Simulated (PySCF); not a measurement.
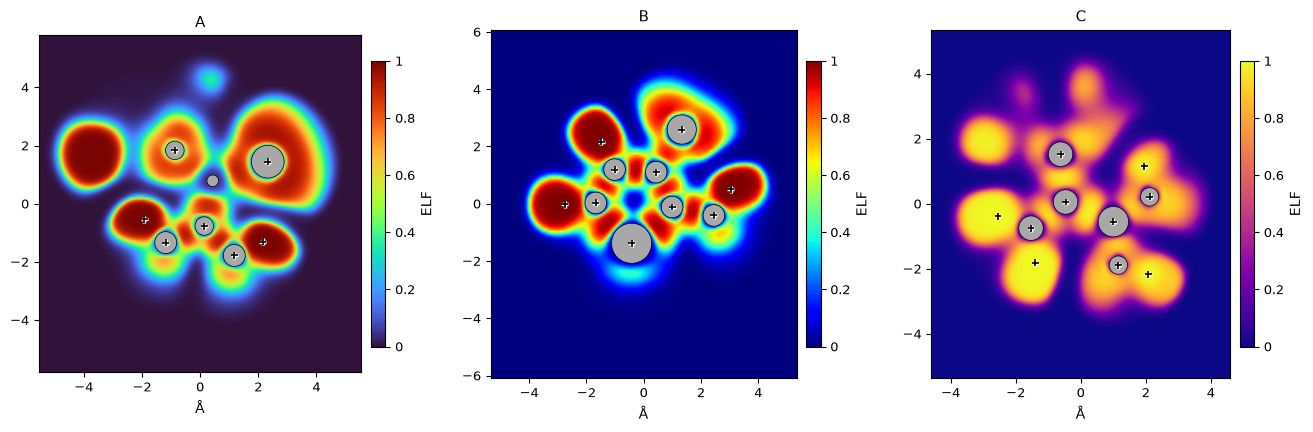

The electron localisation function of 3 systems, each on a plane through atoms (crosses mark nuclei in the plane; grey discs cover the cores).

The calculation used PBE0/pcSseg-1, SCF density, gas phase, non-relativistic (PySCF).

System 1: C5H9BO2 (SMILES C=C(C)C(=C)B(O)O), the plane of atoms H14, C5 and H15. Geometry: GFN2-xTB.

```xyz
17

C    -0.9274   -1.5892   -0.4030
C     0.1380   -0.7931   -0.4216
C     1.2482   -0.9896   -1.4116
C     0.2698    0.3405    0.5184
C     1.4184    0.5817    1.1514
B    -0.9811    1.2987    0.7265
O    -2.1102    1.2169   -0.0286
O    -0.9118    2.2625    1.6691
H    -1.0292   -2.4145   -1.0886
H    -1.7079   -1.4801    0.3316
H     0.9742   -1.7309   -2.1584
H     1.4845   -0.0490   -1.9063
H     2.1482   -1.3306   -0.9027
H     2.2926   -0.0413    1.0428
H     1.4996    1.4129    1.8300
H    -2.1142    0.5096   -0.6752
H    -1.6987    2.8071    1.7162
```

System 2: C2H14N2SSi3, the plane of atoms N2, C3 and H14. Geometry: GFN2-xTB.

```tsv
atom	x (Å)	y (Å)	z (Å)
C	-2.5483	-0.6117	0.9351
N	-1.3665	-0.1345	0.2525
C	-1.6885	0.6777	-0.8965
Si	0.1413	0.0319	1.0551
S	0.4103	-1.7472	2.2320
N	1.3812	0.2196	-0.1438
Si	2.1187	-1.1893	-0.8692
Si	1.9092	1.8140	-0.6077
H	-2.2598	-1.2397	1.7740
H	-3.1548	0.2180	1.3139
H	-3.1595	-1.1985	0.2447
H	-2.3082	0.1029	-1.5895
H	-2.2371	1.5816	-0.6077
H	-0.7714	0.9714	-1.3989
H	0.2806	1.0893	2.0559
H	0.2174	-2.6183	1.2556
H	1.0568	-2.0718	-1.3649
H	2.9424	-0.7067	-1.9732
H	2.9303	-1.8746	0.1364
H	1.7664	1.9317	-2.0612
H	1.0284	2.7731	0.0546
H	3.3007	2.0004	-0.1989
```

System 3: C8H11ClSi, the plane of atoms C1, C2 and C3. Geometry: GFN2-xTB.

```xyz
21

C    -2.3585   -1.2593    0.8175
C    -1.5949   -0.1461    0.1942
C    -1.8736    1.1583    0.3054
Cl   -3.2010    1.8043    1.2171
C    -1.0084    2.1055   -0.3838
C     0.0031    1.5745   -1.0774
Si   -0.0513   -0.3015   -0.9008
C     1.4196   -1.0220    0.0297
C     2.8064   -0.4995   -0.2249
C     2.1304   -0.1982    1.0692
H    -1.7074   -1.8341    1.4756
H    -2.7266   -1.9366    0.0472
H    -3.2041   -0.8887    1.3936
H    -1.2176    3.1620   -0.3041
H     0.7005    2.1824   -1.6277
H    -0.3063   -1.0155   -2.1571
H     1.3606   -2.0830    0.2396
H     2.9281    0.3018   -0.9369
H     3.6244   -1.2047   -0.2256
H     2.4820   -0.6927    1.9626
H     1.7856    0.8101    1.2409
```

### Which map belongs to which system?

Panel A is system 2, C2H14N2SSi3: the plane holds C, N, S and H. C–N (1.44 Å): the ELF peaks at about 0.90 between the atoms, as expected for a shared electron pair. Panel B is system 3, C8H11ClSi: the plane holds C, Cl, Si and H. C–C (1.34 Å): the ELF peaks at about 0.90 between the atoms (a short, multiple covalent bond). Panel C is system 1, C5H9BO2: the plane holds C, B, O and H. C–C (1.33 Å): the ELF peaks at about 0.95 between the atoms; a multiple bond.

Time and hardware: 3 timed runs behind this (PBE0/pcSseg-1 NMR shielding; inputs of 17 to 22 atoms) needed 89 s to 3.8 min of wall time each, on one thread of Intel Xeon at 2.5 GHz. The hosts were shared with other jobs, which can slow a run.
